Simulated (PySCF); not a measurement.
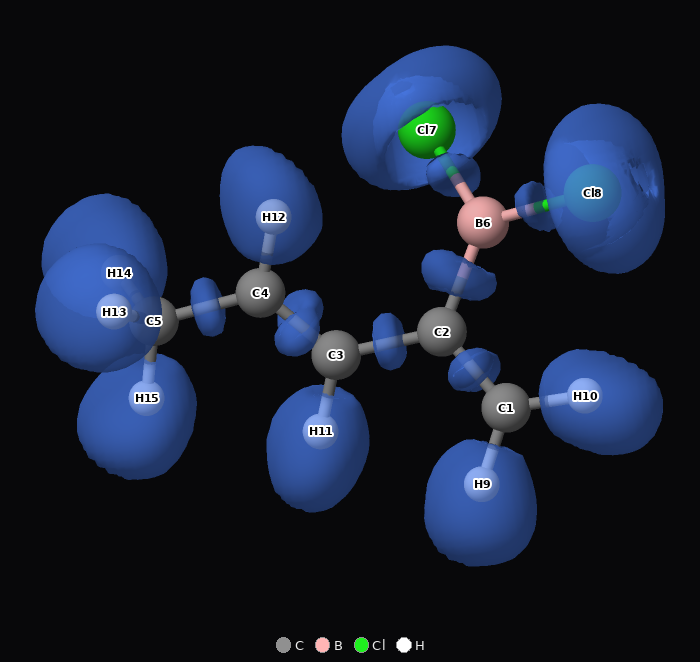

The picture shows: C5H7BCl2 (SMILES C=C(/C=C/C)B(Cl)Cl). Isosurface of the electron localisation function at 0.85 (blue), seen across its widest extent. Only the valence region is drawn (cores and ρ < 0.01 e/Å³ removed).

Geometry: GFN2-xTB.

All numbers below come from PBE0/def2-SVPD, SCF density, gas phase in PySCF.

```
atom    x (Å)    y (Å)    z (Å)
   C   1.8837  -1.4999   0.3627
   C   1.1944  -0.3805   0.0791
   C  -0.2583  -0.4787  -0.0638
   C  -1.1231   0.5293   0.0117
   C  -2.5984   0.3694  -0.1098
   B   1.9766   0.9561  -0.1637
  Cl   1.4171   2.1677  -1.2497
  Cl   3.5070   1.2119   0.5849
   H   1.3920  -2.4525   0.4774
   H   2.9529  -1.4939   0.4853
   H  -0.6382  -1.4844  -0.1977
   H  -0.7779   1.5397   0.1791
   H  -3.0890   0.7099   0.8018
   H  -2.9731   0.9816  -0.9294
   H  -2.8701  -0.6677  -0.2898
```

**Identify the bonds, lone pairs and shells in this picture.**

The surface consists of one region between bonded B–C atoms (shared pairs), two regions between bonded B–Cl atoms (shared pairs), four regions between bonded C–C atoms (shared pairs), seven regions around hydrogen nuclei and two rings or bowls of non-bonding electrons around Cl. Along the contacts the grid gives the following. C–C (1.33 Å): the ELF peaks at about 0.95 between the atoms; a short, multiple covalent bond. C–B (1.57 Å): the ELF peaks at about 1 between the atoms; a shared electron pair.

Run time: the TDDFT PBE0/def2-SVPD run behind this (15 atoms in its input) took 45 s (wall time) on one thread of Intel Xeon Platinum 8488C, with a peak memory of 0.92 GiB. The host was shared with other jobs, which can slow a run.
